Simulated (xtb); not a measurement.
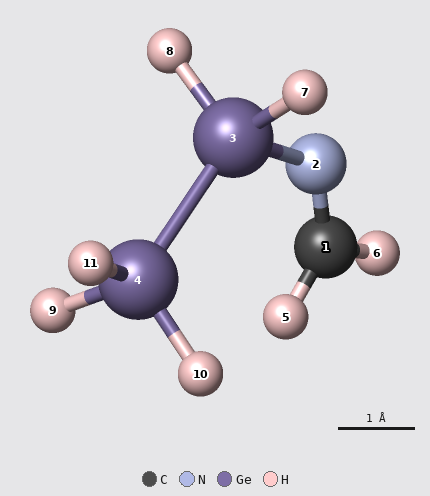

**Figure 1.** The input geometry (ball-and-stick view, seen at a tilt; atoms are numbered from 1 in the order of the input). Sticks mark near contacts. Bond lengths as drawn: C–H 1.09 to 1.10 Å, C–N 1.25 Å, Ge–Ge 2.40 Å, Ge–H 1.50 to 1.51 Å and Ge–N 1.84 Å.

**CH₇Ge₂N: frequency calculation (part 1 of 2)**

System: CH₇Ge₂N, SMILES C=[N][GeH2][GeH3].
Method: GFN2-xTB (xtb 6.7.1 later snapshot).

The geometry was optimised with GFN2-xTB.

### The input (start.xyz)
```
11
CH7Ge2N
C      0.06711000     2.04553000     0.65361000
N      0.67603600     1.12796600     1.24535000
Ge     0.67979500    -0.64996600     0.78041500
Ge    -0.59971500    -1.20444700    -1.17340600
H     -0.55642700     1.91111100    -0.24190500
H      0.13910600     3.06489700     1.02685500
H      2.14900200    -0.96599200     0.67366200
H      0.21233700    -1.32597800     2.04313000
H     -2.08551700    -1.14786300    -0.95811200
H     -0.34919500    -0.28242200    -2.33467300
H     -0.33253200    -2.57284400    -1.71491600
```

### File xcontrol
```
$chrg 0
$spin 0
$hess
   step=0.01
$end
```

Machine: 1 thread of Arm Neoverse V2, 24 GiB of memory available, shared host.

Run as:
```bash
xtb --hess --input xcontrol -- start.xyz | tee start.out
```

### Output
```
* xtb version 6.7.1
   ID    Z sym.   atoms
    1    6 C      1
    2    7 N      2
    3   32 Ge     3, 4
    4    1 H      5-11

           -------------------------------------------------
          |                Calculation Setup                |
           -------------------------------------------------

          program call               : xtb --hess --input xcontrol -- start.xyz
          coordinate file            : start.xyz
          omp threads                :                     1

           -------------------------------------------------
          |                 G F N 2 - x T B                 |
           -------------------------------------------------

      * Hamiltonian:
        H0-scaling (s, p, d)           1.850000    2.230000    2.230000
        zeta-weighting                 0.500000
      * Dispersion:
        s8                             2.700000
        a1                             0.520000
        a2                             5.000000
        s9                             5.000000
      * Repulsion:
        kExp                           1.500000    1.000000
        rExp                           1.000000
      * Coulomb:
        alpha                          2.000000
        third order                    shell-resolved
        anisotropic                    true
        a3                             3.000000
        a5                             4.000000
        cn-shift                       1.200000
        cn-exp                         4.000000
        max-rad                        5.000000

          ...................................................
          :                      SETUP                      :
          :.................................................:
          :  # basis functions                  35          :
          :  # atomic orbitals                  33          :
          :  # shells                           17          :
          :  # electrons                        24          :
          :  max. iterations                   250          :
          :  Hamiltonian                  GFN2-xTB          :
          :  restarted?                      false          :
          :  GBSA solvation                  false          :
          :  PC potential                    false          :
          :  electronic temp.          300.0000000     K    :
          :  accuracy                    1.0000000          :
          :  -> integral cutoff          0.2500000E+02      :
          :  -> integral neglect         0.1000000E-07      :
          :  -> SCF convergence          0.1000000E-05 Eh   :
          :  -> wf. convergence          0.1000000E-03 e    :
          :  Broyden damping             0.4000000          :
          :  net charge                          0          :
          :  unpaired electrons                  0          :
          ...................................................

 iter      E             dE          RMSdq      gap      omega  full diag
   1    -12.3587743 -0.123588E+02  0.796E+00    3.48       0.0  T
   2    -12.2532543  0.105520E+00  0.898E+00    3.08       1.0  T
   3    -12.5562986 -0.303044E+00  0.405E+00    3.16       1.0  T
   4    -12.5672641 -0.109655E-01  0.237E+00    3.13       1.0  T
   5    -12.5660196  0.124448E-02  0.766E-01    2.89       1.0  T
   6    -12.5678004 -0.178076E-02  0.269E-01    2.92       1.0  T
   7    -12.5678907 -0.903080E-04  0.725E-02    2.91       1.0  T
   8    -12.5679092 -0.184746E-04  0.337E-02    2.92       1.0  T
   9    -12.5679095 -0.355091E-06  0.246E-02    2.92       1.2  T
  10    -12.5679108 -0.127324E-05  0.521E-03    2.92       5.8  T
  11    -12.5679108 -0.596445E-07  0.874E-04    2.92      34.5  T
  12    -12.5679108 -0.114277E-08  0.433E-04    2.92      69.7  T

   *** convergence criteria satisfied after 12 iterations ***

         #    Occupation            Energy/Eh            Energy/eV
      -------------------------------------------------------------
         1        2.0000           -0.6509730             -17.7139
       ...           ...                  ...                  ...
         6        2.0000           -0.4865240             -13.2390
         7        2.0000           -0.4682631             -12.7421
         8        2.0000           -0.4480992             -12.1934
         9        2.0000           -0.4460677             -12.1381
        10        2.0000           -0.4349534             -11.8357
        11        2.0000           -0.4163481             -11.3294
        12        2.0000           -0.3713556             -10.1051 (HOMO)
        13                         -0.2639831              -7.1833 (LUMO)
        14                         -0.1820139              -4.9529
        15                         -0.1686969              -4.5905
        16                         -0.1401710              -3.8142
        17                         -0.0831212              -2.2618
       ...                                ...                  ...
        33                          1.4281826              38.8628
      -------------------------------------------------------------
                  HL-Gap            0.1073725 Eh            2.9218 eV
             Fermi-level           -0.3176694 Eh           -8.6442 eV

 SCC (total)                   0 d,  0 h,  0 min,  0.005 sec
 SCC setup                      ...        0 min,  0.000 sec (  1.175%)
 Dispersion                     ...        0 min,  0.000 sec (  0.799%)
 classical contributions        ...        0 min,  0.000 sec (  0.133%)
 integral evaluation            ...        0 min,  0.001 sec ( 13.492%)
 iterations                     ...        0 min,  0.003 sec ( 58.542%)
 molecular gradient             ...        0 min,  0.001 sec ( 24.576%)
 printout                       ...        0 min,  0.000 sec (  1.087%)

         :::::::::::::::::::::::::::::::::::::::::::::::::::::
         ::                     SUMMARY                     ::
         :::::::::::::::::::::::::::::::::::::::::::::::::::::
         :: total energy             -12.446478836492 Eh    ::
         :: gradient norm              0.000087979507 Eh/a0 ::
         :: HOMO-LUMO gap              2.921755572220 eV    ::
         ::.................................................::
         :: SCC energy               -12.567899087746 Eh    ::
         :: -> isotropic ES            0.002590589750 Eh    ::
         :: -> anisotropic ES          0.002583008604 Eh    ::
         :: -> anisotropic XC          0.011709094819 Eh    ::
         :: -> dispersion             -0.006731401146 Eh    ::
         :: repulsion energy           0.121420251255 Eh    ::
         :: add. restraining           0.000000000000 Eh    ::
         :: total charge              -0.000000000000 e     ::
         :::::::::::::::::::::::::::::::::::::::::::::::::::::

           -------------------------------------------------
          |                Numerical Hessian                |
           -------------------------------------------------
step length          :   0.01000
SCC accuracy         :   0.30000
Hessian scale factor :   1.00000
frozen atoms in %    :   0.00000    0
RMS gradient         :   0.00009
estimated CPU  time      0.00 min

writing file <hessian>, containing the non-mass-weighted Hessian matrix in atomic units (Eₕ/Bohr²).

 projected vibrational frequencies (cm⁻¹)
eigval :       -0.00    -0.00    -0.00     0.00     0.00     0.00
eigval :      -10.25    70.53   117.21   242.80   276.62   280.34
eigval :      386.62   396.59   492.26   506.46   645.47   666.48
eigval :      777.35   851.88   867.12   873.91   998.20  1137.97
eigval :     1442.02  1722.94  1900.88  1925.98  1964.94  2004.60
eigval :     2043.07  2793.23  2964.55
           -------------------------------------------------
          |                Property Printout                |
           -------------------------------------------------

    * Orbital Energies and Occupations

         #    Occupation            Energy/Eh            Energy/eV
      -------------------------------------------------------------
         1        2.0000           -0.6509729             -17.7139
         2        2.0000           -0.6335903             -17.2409
         3        2.0000           -0.6137016             -16.6997
         4        2.0000           -0.5609874             -15.2652
         5        2.0000           -0.5228951             -14.2287
         6        2.0000           -0.4865244             -13.2390
         7        2.0000           -0.4682630             -12.7421
         8        2.0000           -0.4480977             -12.1934
         9        2.0000           -0.4460662             -12.1381
        10        2.0000           -0.4349524             -11.8357
        11        2.0000           -0.4163467             -11.3294
        12        2.0000           -0.3713555             -10.1051 (HOMO)
        13                         -0.2639837              -7.1834 (LUMO)
        14                         -0.1820119              -4.9528
        15                         -0.1686945              -4.5904
        16                         -0.1401688              -3.8142
        17                         -0.0831187              -2.2618
        18                         -0.0669157              -1.8209
        19                         -0.0529798              -1.4417
        20                          0.0349790               0.9518
        21                          0.0542987               1.4775
        22                          0.0747822               2.0349
        23                          0.1524131               4.1474
       ...                                ...                  ...
        33                          1.4281850              38.8629
      -------------------------------------------------------------
                  HL-Gap            0.1073718 Eh            2.9217 eV
             Fermi-level           -0.3176696 Eh           -8.6442 eV

     #   Z          covCN         q      C6AA      α(0)
     1   6          2.837     0.061    26.618     8.455
     2   7          1.742    -0.238    27.015     7.692
     3  32          3.732     0.155   168.613    23.311
     4  32          3.762     0.084   170.085    23.409
     5   1          0.923     0.024     2.677     2.559
     6   1          0.925     0.051     2.313     2.378
     7   1          0.936    -0.024     3.500     2.925
     8   1          0.936    -0.024     3.500     2.925
     9   1          0.937    -0.030     3.635     2.981
    10   1          0.937    -0.033     3.695     3.005
    11   1          0.939    -0.025     3.534     2.939

 Mol. C6AA /au·bohr⁶  :       2384.944074
 Mol. C8AA /au·bohr⁸  :     118953.598676
 Mol. α(0) /au        :         82.579443

Wiberg/Mayer (AO) data.
largest (>0.10) Wiberg bond orders for each atom

 ---------------------------------------------------------------------------
     #   Z sym  total        # sym  WBO       # sym  WBO       # sym  WBO
```

Cost: the xtb run behind this (11 atoms in its input) needed 0.23 s of wall time on one thread of Arm Neoverse V2. The machine was shared with other jobs.
